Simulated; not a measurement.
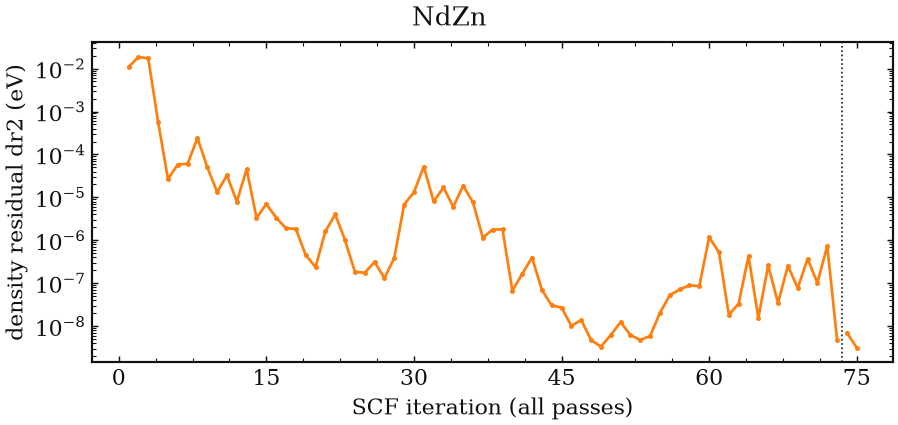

The plot shows the SCF iterations of a calculation: density residual dr2. The dotted line parts a first SCF on fewer bands from the closing SCF on all bands, which starts from the first one's density. The run starts from the density of an earlier run.

Program: an electronic-structure code.

```
crystal:
  lattice:
    - [3.521282, 0.015973, -0.09834]
    - [0.015973, 3.675326, 0.056398]
    - [-0.09834, 0.056398, 3.625039]
  atoms:
    - { symbol: Zn, position: [0.997759, 0.990289, 0.03163] }
    - { symbol: Nd, position: [0.457947, 0.507416, 0.478001] }
kpoints:
  mp_grid: { grid: [5, 5, 5], shift: [0.5, 0.5, 0.0] }
magnetization:
  spin_polarized: false
scf:
  occupations: { method: fermi_dirac, width: 0.0113 }
  lower_state_search: "off"
  max_iter: 200
hamiltonian:
  pseudopotentials: { kind: paw }
  xc: pbe
  hubbard:
    sites: [{ species: Nd, l: f, u_eff: 7.25 }]
    projectors: all-electron-ortho-atomic
basis:
  ecutwfc: 420
  fft_grid_basis: typed
output:
  forces: true
  stress: true
  eigenvalues: true
  bader: true
  populations: true
  elf: true
  write_potential: true
  volumetric_format: npy
  dos:
    e_range: [-12, 8]
    de: 0.05
    projected: { site_lists: { Nd: [Nd], Zn: [Zn] } }
checkpoint:
  read: saved_state
```

> How did this run end?

It converged, after 75 iterations in all. There are 2 passes, of 73 and 2 iterations. In pass 1 (steps counted along the axis), the residual falls unevenly and jumps up by a factor of two or more 22 times on the way down, most sharply at step 29 (by a factor of about 20).

> What is the residual at the start and at the end?

It starts near 0.01 and ends near 3 × 10⁻⁹ eV.

The run behind this (2 atoms in its input) took 1.7 min (wall time) on one thread (processor not recorded). The program was a development build.
